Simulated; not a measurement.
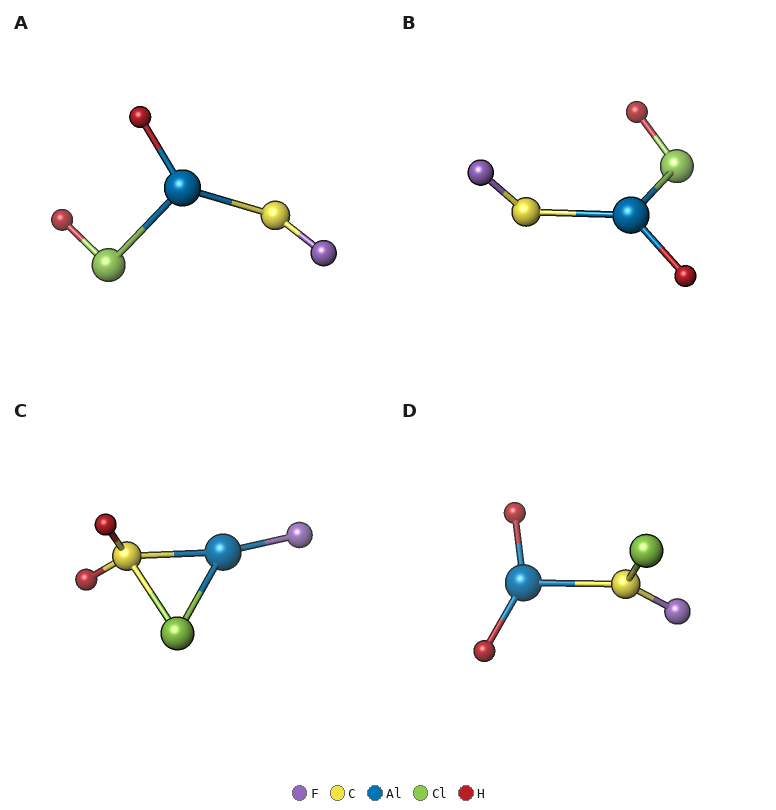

4 stationary structures of one formula. Charge +1, singlet. Geometries: PBE0-D4/def2-TZVP. Electronic energies: B3LYP-D4/def2-TZVPP, without zero-point energy. No frequency run is at hand to confirm each as a minimum.

### Which is lowest in energy, and by how much?

C is lowest (Cs); D lies 3.622 eV above it (Cs), A lies 5.292 eV above it (C1), B lies 5.319 eV above it (C1).

Time and hardware: 4 timed runs behind this (B3LYP-D4/def2-TZVPP; inputs of 6 atoms) took 1.8 to 1.9 s of wall time each, on 2 threads of Intel Xeon Platinum 8488C. The hosts were shared, and the program was a development build.
